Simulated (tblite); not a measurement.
# GeF2 (charge +1): frequency calculation

The run: frequency calculation of GeF2, charge +1, multiplicity 2. Method and program: GFN2-xTB harmonic vibrations, gas phase (tblite 0.8.0).

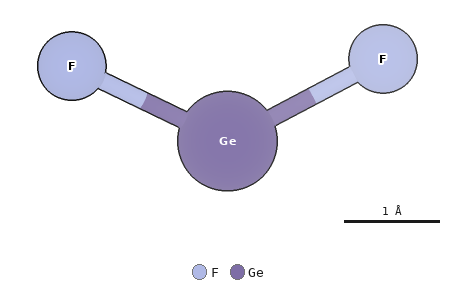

*The input geometry (ball-and-stick view, seen at an oblique angle). Sticks mark near contacts.*

### Input file
```
{"job": {"kind": "ir", "xc": "GFN2-xTB", "basis": "xTB"}, "charge": 1, "multiplicity": 2}
F     -1.639883    -0.290711    -0.012929
Ge     0.012625     0.554128    -0.041060
F      1.673186    -0.273619     0.003775
```

The first line tells a small driver script what to run in tblite; the rest is the geometry in Å.

Run as:
```bash
OMP_NUM_THREADS=1 python <driver script> task.json out
```

### Output
```
mode    cm-1     km/mol
  1      73.1      6.24
  2     302.7      4.67
  3     349.9     23.77
ZPE 4.340  H(298)-E 18.367  G(298)-E -68.777 kJ/mol  S 292.28 J/(mol K)
```

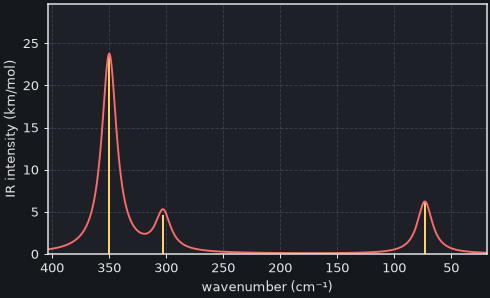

*Harmonic infrared spectrum, unscaled: sticks (degenerate modes added up, dark ones marked on the axis) with a Lorentzian envelope of 16 cm⁻¹ full width, scaled to the tallest stick.*

3 modes from 73 to 350 cm⁻¹, none imaginary. The strongest line is at 350 cm⁻¹ (24 km/mol). All modes, in cm⁻¹ (km/mol): 73 (6.2), 303 (4.7), 350 (24).

### Results in brief

```tsv
quantity	value
outcome	converged
total energy	−296.5730 eV
zero-point energy	1.0370 kcal/mol
hardware	1 CPU thread, shared host
peak memory	0.45 GiB
```

A run of the GFN2-xTB harmonic vibrations calculation behind this (3 atoms in its input) needed 0.1 s of wall time on one thread of Intel Xeon Platinum 8488C. The machine was shared with other jobs, which can slow a run.
